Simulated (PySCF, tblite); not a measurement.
**C5H8F2GeSi: geometry, infrared bands and NMR shifts**

Aim: predict the infrared bands and NMR shifts of C5H8F2GeSi (`C#C[C@@H]1C[SiH2][C@@H](F)[Ge@@H]1[F]`).

Computed with tblite 0.8.0 and PySCF 2.14.0, with density-fitted response routines of our own, on a single molecule in the gas phase. Atoms are numbered from 0 throughout.

### 1 Starting geometry

17 atoms, charge 0, multiplicity 1; geometry from: force field or distance geometry start.

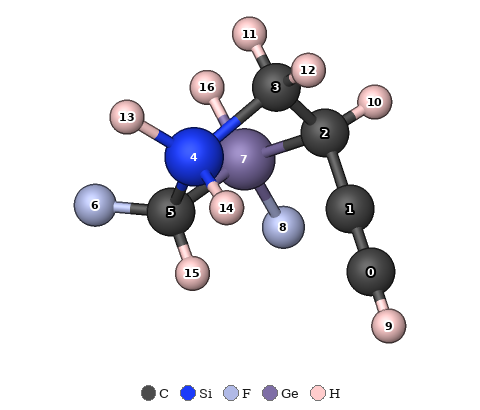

The starting geometry (carbon dark grey, silicon blue, fluorine light blue, germanium purple, hydrogen pink), atoms numbered; sticks join atoms by distance.

### 2 Relaxing the molecule with GFN2-xTB

The job: settings as JSON, then the geometry in Å.

```
{"job": {"kind": "relax", "xc": "GFN2-xTB", "basis": "xTB"}, "charge": 0, "multiplicity": 1}
C      2.359600    -1.158500    -0.551500
C      1.538000    -0.271800    -0.726900
C      0.557200     0.802000    -0.920600
C      0.233900     1.517900     0.357100
Si    -0.285100     0.142500     1.567100
C     -1.222400    -1.092600     0.485900
F     -2.484300    -1.322000     0.911800
Ge    -1.136900    -0.134600    -1.225200
F     -0.917800    -1.276300    -2.525800
H      3.065000    -1.922400    -0.401000
H      0.855300     1.431600    -1.755000
H     -0.601300     2.230600     0.275400
H      1.098000     2.058800     0.806800
H     -1.074500     0.626900     2.667400
H      0.951700    -0.416700     2.093500
H     -0.608800    -2.010000     0.338900
H     -2.334500     0.806600    -1.408000
```

Command:

```console
$ OMP_NUM_THREADS=1 python probes_run.py task.json out
```

This one command runs all jobs of the session in turn.

What it wrote:

```text
step      E/eV     max force
  0    -757.44889    2.349
  1    -757.47429    5.379
  2    -757.60688    0.785
  3    -757.65135    0.662
  4    -757.72455    0.491
  5    -757.75957    0.476
  6    -757.77830    0.317
  7    -757.79112    0.308
  8    -757.80529    0.334
  9    -757.82293    0.370
 10    -757.83833    0.347
 11    -757.84873    0.241
 12    -757.85493    0.206
 13    -757.85927    0.181
 14    -757.86352    0.212
 15    -757.86700    0.151
 16    -757.86955    0.119
 17    -757.87211    0.135
 18    -757.87529    0.198
 19    -757.87845    0.213
 20    -757.88104    0.142
 21    -757.88311    0.115
 22    -757.88513    0.128
 23    -757.88773    0.178
 24    -757.89141    0.214
 25    -757.89632    0.198
 26    -757.90233    0.257
 27    -757.90873    0.245
 28    -757.91380    0.189
 29    -757.91676    0.123
 30    -757.91851    0.106
 31    -757.91994    0.095
 32    -757.92171    0.153
 33    -757.92404    0.187
 34    -757.92643    0.169
 35    -757.92824    0.110
 36    -757.92951    0.071
 37    -757.93068    0.098
 38    -757.93213    0.110
 39    -757.93373    0.097
 40    -757.93504    0.088
 41    -757.93598    0.070
 42    -757.93682    0.070
 43    -757.93767    0.086
 44    -757.93850    0.077
 45    -757.93928    0.070
 46    -757.94013    0.084
 47    -757.94119    0.102
 48    -757.94256    0.145
 49    -757.94409    0.142
 50    -757.94546    0.084
 51    -757.94654    0.076
 52    -757.94750    0.083
 53    -757.94866    0.117
 54    -757.94991    0.124
 55    -757.95110    0.079
 56    -757.95191    0.069
 57    -757.95244    0.060
 58    -757.95304    0.071
 59    -757.95373    0.059
 60    -757.95448    0.063
 61    -757.95511    0.057
 62    -757.95552    0.043
 63    -757.95585    0.065
 64    -757.95624    0.058
 65    -757.95676    0.063
 66    -757.95722    0.046
 67    -757.95749    0.040
 68    -757.95770    0.048
 69    -757.95798    0.049
 70    -757.95839    0.051
 71    -757.95892    0.066
 72    -757.95946    0.087
 73    -757.96005    0.140
 74    -757.96078    0.118
 75    -757.96170    0.109
 76    -757.96263    0.080
 77    -757.96356    0.127
 78    -757.96450    0.182
 79    -757.96626    0.212
 80    -757.96865    0.167
 81    -757.97170    0.153
 82    -757.97307    0.234
 83    -757.97602    0.321
 84    -757.97778    0.138
 85    -757.97932    0.125
 86    -757.98030    0.098
 87    -757.98110    0.068
 88    -757.98150    0.052
 89    -757.98190    0.046
 90    -757.98237    0.045
 91    -757.98277    0.039
 92    -757.98291    0.023
 93    -757.98300    0.027
 94    -757.98308    0.034
 95    -757.98317    0.025
 96    -757.98327    0.030
 97    -757.98340    0.027
 98    -757.98351    0.019
 99    -757.98358    0.018
100    -757.98363    0.016
101    -757.98366    0.017
102    -757.98369    0.017
103    -757.98371    0.010
104    -757.98373    0.013
105    -757.98375    0.017
106    -757.98377    0.012
107    -757.98378    0.009
```

Relaxation path: (not every step is listed)

| step | energy from step 0 (eV) | largest force (eV/Å) |
| --- | --- | --- |
| 0 | 0.0000 | 2.3488 |
| 1 | -0.0254 | 5.3791 |
| 2 | -0.1580 | 0.7853 |
| 3 | -0.2025 | 0.6620 |
| 4 | -0.2757 | 0.4907 |
| 5 | -0.3107 | 0.4761 |
| 6 | -0.3294 | 0.3172 |
| 7 | -0.3422 | 0.3083 |
| 8 | -0.3564 | 0.3344 |
| 17 | -0.4232 | 0.1347 |
| 26 | -0.4534 | 0.2568 |
| 35 | -0.4793 | 0.1105 |
| 44 | -0.4896 | 0.0771 |
| 53 | -0.4998 | 0.1169 |
| 62 | -0.5066 | 0.0432 |
| 71 | -0.5100 | 0.0658 |
| 80 | -0.5198 | 0.1671 |
| 89 | -0.5330 | 0.0459 |
| 98 | -0.5346 | 0.0185 |
| 102 | -0.5348 | 0.0173 |
| 103 | -0.5348 | 0.0105 |
| 104 | -0.5348 | 0.0135 |
| 105 | -0.5349 | 0.0173 |
| 106 | -0.5349 | 0.0120 |
| 107 | -0.5349 | 0.0090 |

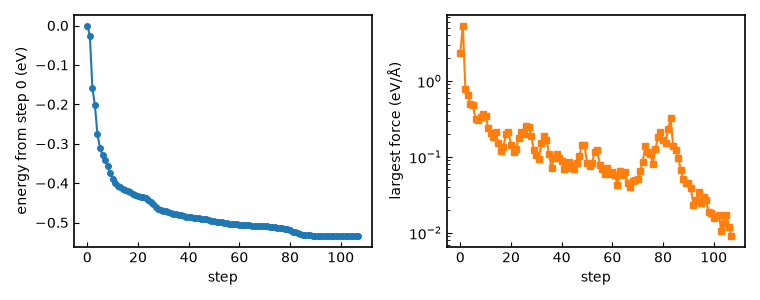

Energy and force, step by step.

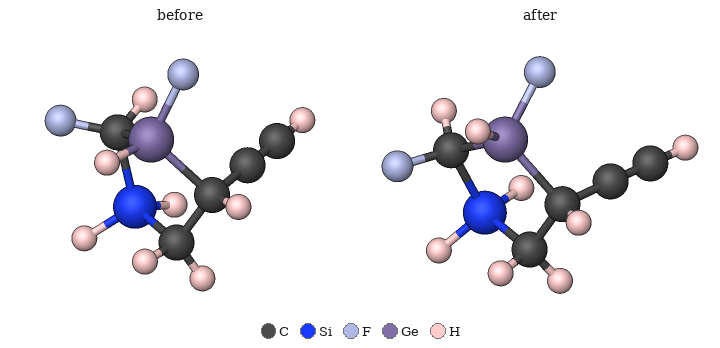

Before and after, at one scale.

Close pairs (by a distance rule), those that changed most:

```
  bond  before (Å)  after (Å)  change (Å)
C2–Ge7       1.960      2.035      +0.075
C5–Ge7       1.963      2.010      +0.047
 C5–F6       1.351      1.397      +0.045
 C2–C3       1.500      1.537      +0.037
Si4–C5       1.890      1.922      +0.032
Ge7–F8       1.744      1.769      +0.025
 C1–C2       1.467      1.443      -0.024
C5–H15       1.113      1.090      -0.024
```

The next job starts from the end point, and lists it.

### 3 Harmonic vibrations with GFN2-xTB

The job: settings as JSON, then the geometry in Å.

```
{"job": {"kind": "ir", "xc": "GFN2-xTB", "basis": "xTB"}, "charge": 0, "multiplicity": 1}
C      2.724858    -0.700669    -0.964900
C      1.731787    -0.031082    -0.942680
C      0.544108     0.785166    -0.874841
C      0.350142     1.354479     0.539092
Si    -0.264628    -0.016003     1.721736
C     -1.616216    -0.848961     0.638244
F     -2.866020    -0.274832     0.880876
Ge    -1.086828    -0.374850    -1.242295
F     -0.583299    -1.863811    -2.053829
H      3.597592    -1.281379    -1.001420
H      0.629767     1.588293    -1.613005
H     -0.397754     2.151524     0.499751
H      1.280672     1.809832     0.881901
H     -0.891880     0.553885     2.912558
H      0.778399    -1.005819     1.993403
H     -1.736879    -1.919996     0.797440
H     -2.200818     0.086252    -2.181940
```

What it wrote:

```text
mode    cm-1     km/mol
  1      30.5      1.43
  2      79.0      1.17
  3      88.1      4.15
  4     111.7     11.05
  5     156.0      6.87
  6     200.6      2.47
  7     206.4      3.75
  8     235.2      3.90
  9     278.0      0.59
 10     311.8      4.11
 11     341.8     13.81
 12     450.8     63.44
 13     454.0     56.09
 14     495.1     40.33
 15     498.2     63.73
 16     542.0     28.92
 17     560.0     26.39
 18     577.1    141.57
 19     599.6     51.88
 20     651.3     56.03
 21     667.2     22.49
 22     681.2    123.27
 23     698.8      9.89
 24     723.8    196.03
 25     737.0    118.58
 26     788.4    165.46
 27     932.3      1.14
 28     970.1     18.62
 29     992.5     34.98
 30    1043.9      3.39
 31    1075.7      1.48
 32    1149.8      5.37
 33    1207.2      2.30
 34    1231.8     12.22
 35    1274.7      3.87
 36    1462.8      3.43
 37    1775.0    532.78
 38    2272.5     65.40
 39    2275.6    149.96
 40    2292.0    362.93
 41    2909.9     31.20
 42    2949.9     29.05
 43    2956.6     23.21
 44    2982.0     28.61
 45    3396.1      7.64
```

The strongest bands and the atoms that carry them (share of the mass-weighted mode):

```csv
cm⁻¹,km/mol,atoms
577,141.6,"H16 41 %, C2 19 %, H9 14 %"
681,123.3,"H13 20 %, C5 15 %, H14 15 %, H9 14 %"
724,196.0,"H14 48 %, H13 37 %"
737,118.6,"Si4 26 %, C3 24 %, C5 19 %, H11 10 %"
788,165.5,"C3 28 %, H12 25 %, H11 17 %, Si4 11 %"
1775,532.8,H16 98 %
2276,150.0,"H14 46 %, C1 29 %, C0 16 %"
2292,362.9,H13 92 %
```

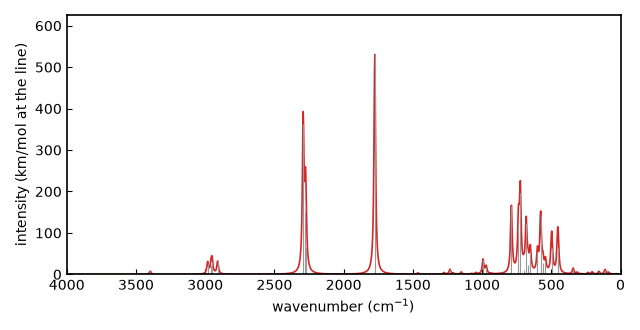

The infrared spectrum from these modes, unscaled. Lines are broadened to a width of 14 cm⁻¹ (Lorentzian).

### 4 Shielding tensors: PBE0/pcSseg-1

The job, as its differences from that of step 3:

```diff
@@ -1,2 +1,2 @@
-{"job": {"kind": "ir", "xc": "GFN2-xTB", "basis": "xTB"}, "charge": 0, "multiplicity": 1}
+{"job": {"kind": "nmr", "xc": "PBE0", "basis": "pcSseg-1"}, "charge": 0, "multiplicity": 1}
 C      2.724858    -0.700669    -0.964900
```

Method: GIAO PBE0/pcSseg-1 NMR shielding, non-relativistic, gas phase.

What it wrote:

```text
coarse grid: 70104 points
cycle   1  E = -2760.2326932545  dE =  2.906e-01  |g| = 1.179e+00  |ddm| = 4.095e+00
cycle   2  E = -2760.0022777547  dE =  2.304e-01  |g| = 1.684e+00  |ddm| = 1.986e+00
cycle   3  E = -2760.3878422821  dE = -3.856e-01  |g| = 2.675e-01  |ddm| = 1.381e+00
cycle   4  E = -2760.3981807112  dE = -1.034e-02  |g| = 9.428e-02  |ddm| = 2.599e-01
cycle   5  E = -2760.3993204812  dE = -1.140e-03  |g| = 4.472e-02  |ddm| = 9.023e-02
cycle   6  E = -2760.3997868668  dE = -4.664e-04  |g| = 9.312e-03  |ddm| = 3.653e-02
cycle   7  E = -2760.3998059374  dE = -1.907e-05  |g| = 2.296e-03  |ddm| = 9.213e-03
cycle   8  E = -2760.3998069776  dE = -1.040e-06  |g| = 6.105e-04  |ddm| = 2.381e-03
final grid: 147192 points
cycle   9  E = -2760.3998454074  dE = -5.693e-08  |g| = 8.635e-04  |ddm| = 3.331e-03
cycle  10  E = -2760.3998452766  dE =  1.308e-07  |g| = 1.259e-03  |ddm| = 1.455e-03
cycle  11  E = -2760.3998455301  dE = -2.535e-07  |g| = 7.588e-05  |ddm| = 8.093e-04
cycle  12  E = -2760.3998455314  dE = -1.266e-09  |g| = 1.271e-05  |ddm| = 9.503e-05
cycle  13  E = -2760.3998455314  dE = -3.638e-12  |g| = 8.716e-06  |ddm| = 1.508e-05
converged SCF energy = -2760.3998455314

GIAO shielding tensors (ppm)
atom      isotropic    diamagn.    paramagn.     s11        s22        s33       span
  0 C      105.906     259.799    -153.893     33.675     41.961    242.081    208.406
  1 C      100.428     261.976    -161.548     -5.162     10.682    295.764    300.926
  2 C      165.080     247.828     -82.748    149.621    168.805    176.813     27.192
  3 C      170.816     251.577     -80.761    154.790    167.042    190.615     35.825
  4 Si     384.892     878.574    -493.682    336.785    400.674    417.218     80.433
  5 C      100.233     252.798    -152.565     48.301     75.005    177.394    129.092
  6 F      476.950     473.029       3.921    433.975    490.810    506.065     72.090
  7 Ge    1251.312    2753.146   -1501.834   1128.618   1281.733   1343.585    214.967
  8 F      385.159     475.496     -90.336    358.607    375.447    421.424     62.816
  9 H       29.972      34.987      -5.015     24.652     24.744     40.520     15.868
 10 H       28.508      28.401       0.107     24.247     25.802     35.476     11.229
 11 H       30.597      30.753      -0.156     26.138     27.265     38.387     12.249
 12 H       30.129      29.346       0.783     25.018     27.824     37.546     12.528
 13 H       27.209      28.001      -0.791     23.458     24.840     33.330      9.873
 14 H       27.130      28.562      -1.432     23.371     25.474     32.546      9.175
 15 H       25.903      29.408      -3.504     23.234     26.143     28.333      5.099
 16 H       25.252      27.014      -1.762     18.784     20.255     36.716     17.931
```

It took 96 s on 1 thread of Arm Neoverse N1, shared host; peak memory 1.1 GiB.

The references, computed at this level on geometries of the same kind, shield at (ppm): 1H TMS 31.72, 13C TMS 186.9, 29Si TMS 349.2, 19F CFCl3 170.9, 73Ge GeMe4 1331. Their shielding less the atom's gives the shift. The references are single molecules in the gas phase, so shifts against H2O, NH3, PH3, H3PO4 or CFCl3 are not on the usual liquid scales and can be off by tens of ppm.

```csv
atoms,environment,σ (ppm),δ (ppm)
C5,sp3 CH bonded to F and Ge and Si,100.2,86.7
C1,alkyne carbon,100.4,86.5
C0,terminal alkyne carbon,105.9,81.0
C2,propargylic sp3 CH bonded to Ge,165.1,21.8
C3,sp3 CH2 bonded to Si,170.8,16.1
H16,"hydrogen on a germanium bonded to 2 C, F, in a 5-membered ring",25.25,6.47
H15,hydrogen on an sp3 CH bonded to F and Ge and Si,25.90,5.81
H14,"hydrogen on a silicon bonded to 2 C, in a 5-membered ring",27.13,4.59
H13,"hydrogen on a silicon bonded to 2 C, in a 5-membered ring",27.21,4.51
H10,hydrogen on a propargylic sp3 CH bonded to Ge,28.51,3.21
H9,hydrogen on a terminal alkyne carbon,29.97,1.75
H12,hydrogen on an sp3 CH2 bonded to Si,30.13,1.59
H11,hydrogen on an sp3 CH2 bonded to Si,30.60,1.12
Si4,"silicon bonded to 2 C, 2 H, in a 5-membered ring",384.9,-35.7
F8,fluorine bonded to Ge,385.2,-214.2
F6,fluorine on an sp3 carbon,476.9,-306.0
Ge7,"germanium bonded to 2 C, F, H, in a 5-membered ring",1251,80
```

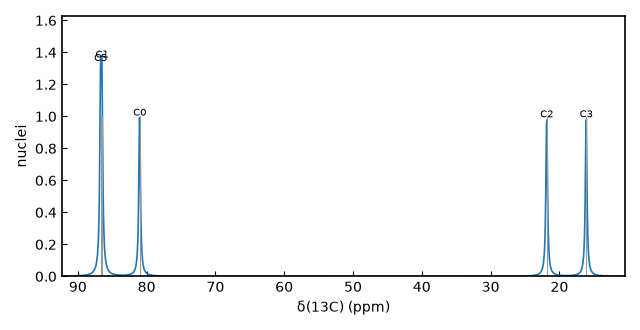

13C lines at the computed shifts, without couplings. Lines are broadened to a width of 0.28 ppm (Lorentzian).

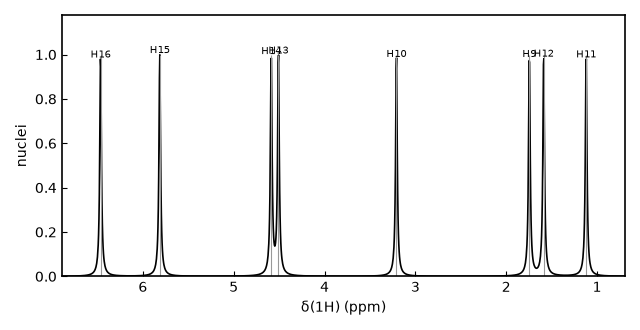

1H lines at the computed shifts, without couplings. Lines are broadened to a width of 0.02 ppm (Lorentzian).

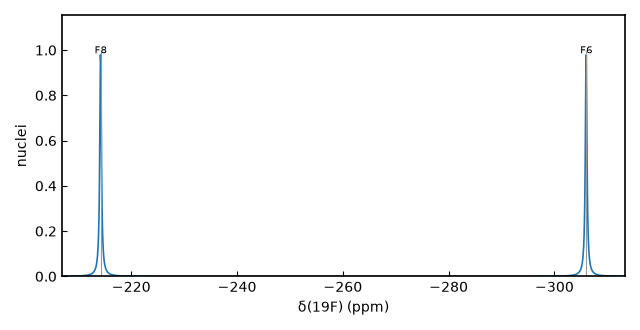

19F lines at the computed shifts, without couplings. Lines are broadened to a width of 0.37 ppm (Lorentzian).

The run also stored atomic charges by several schemes (e):

| atoms | Mulliken | IAO | Hirshfeld | ESP fit |
| --- | --- | --- | --- | --- |
| C0 | -0.40 | -0.24 | -0.11 | -0.46 |
| C1 | 0.36 | -0.04 | -0.05 | 0.04 |
| C2 | -0.55 | -0.35 | -0.08 | -0.08 |
| C3 | -0.45 | -0.53 | -0.16 | -0.34 |
| Si4 | 0.67 | 0.74 | 0.33 | 0.38 |
| C5 | -0.33 | -0.34 | -0.10 | -0.09 |
| F6 | -0.34 | -0.32 | -0.13 | -0.23 |
| Ge7 | 0.94 | 1.04 | 0.47 | 0.57 |
| F8 | -0.50 | -0.53 | -0.26 | -0.36 |

Hirshfeld charges:

C0 -0.11; C1 -0.05; C2 -0.08; C3 -0.16; Si4 0.33; C5 -0.10; F6 -0.13; Ge7 0.47; F8 -0.26; H9 0.09; H10 0.05; H11 0.04; H12 0.04; H13 -0.07; H14 -0.07; H15 0.04; H16 -0.04

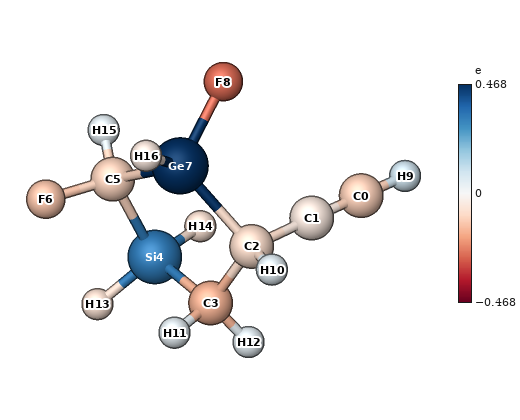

Hirshfeld charges, as colours on the atoms.

Mayer bond orders: C0–C1 2.51, C1–C2 0.92, C2–C3 1.00, C3–Si4 0.91, Si4–C5 0.81, C5–F6 0.79, C5–Ge7 0.88, Ge7–F8 0.81, Ge7–C2 0.83.

Ring of atoms C2, C3, Si4, C5, Ge7: NICS(0) -3.3, NICS(1) -2.9, NICS(1)zz -0.7 ppm (means of both faces).

### 5 Results

```
                                 quantity                                               value
strongest single infrared mode (GFN2-xTB)                               1775 cm⁻¹, 533 km/mol
             zero-point energy (GFN2-xTB)                                       66.2 kcal/mol
   13C shifts against TMS (PBE0/pcSseg-1)                    86.7, 86.5, 81.0, 21.8, 16.1 ppm
    1H shifts against TMS (PBE0/pcSseg-1)  6.47, 5.81, 4.59, 4.51, 3.21, 1.75, 1.59, 1.12 ppm
  29Si shifts against TMS (PBE0/pcSseg-1)                                           -35.7 ppm
 19F shifts against CFCl3 (PBE0/pcSseg-1)                                  -214.2, -306.0 ppm
73Ge shifts against GeMe4 (PBE0/pcSseg-1)                                              80 ppm
```

Over 107 steps the energy fell by 0.535 eV; of the close pairs, C2–Ge7 changed most, 1.960 to 2.035 Å. No mode is imaginary among the 45: a minimum at this level. The strongest single mode, at 1775 cm⁻¹, moves mainly H16. GFN2-xTB is a fitted tight-binding method: band positions and strengths are rough. Its intensities can rank the bands wrongly. The most deshielded carbon is C5 (sp3 CH bonded to F and Ge and Si), at 86.7 ppm: deshielded by the electronegative neighbour. At PBE0/pcSseg-1: Shielding is most anisotropic at C1 (span 301 ppm, paramagnetic term -162 ppm). Spin-orbit coupling is left out, which matters for shieldings and couplings at and beside the heavy atoms.
